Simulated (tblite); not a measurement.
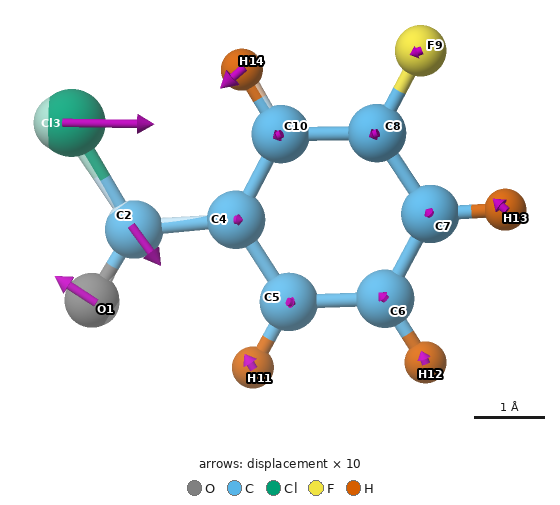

A relaxation of C7H4ClFO. The starting structure is drawn faded, the final one solid; purple arrows show the displacements, 10 times their true length. The two geometries are superimposed by the best rigid fit.

A ball-and-stick model, seen face on.

These are results of GFN2-xTB geometry optimisation, gas phase (tblite 0.8.0), not measurements. 

Which element moves most?

Answer. Chlorine: up to 0.13 Å, against 0.07 Å for carbon.

Describe the change and its energy.

Answer. The energy falls by 17.9 kJ/mol in 23 geometry steps. The atom that moves furthest after the best rigid fit is Cl3 (0.13 Å). By element the largest moves are Cl 0.13 Å, C 0.07 Å, O 0.07 Å, H 0.05 Å, F 0.02 Å. Some distances before and after: O1–C2 1.227 → 1.189 Å, C2–C4 1.495 → 1.469 Å, C5–C6 1.402 → 1.382 Å, C4–C10 1.411 → 1.393 Å. Among the angles between lasting bonds that change: O1–C2–C4 117.8° → 126.6°, Cl3–C2–C4 120.2° → 114.5°, O1–C2–Cl3 122.0° → 118.9°.
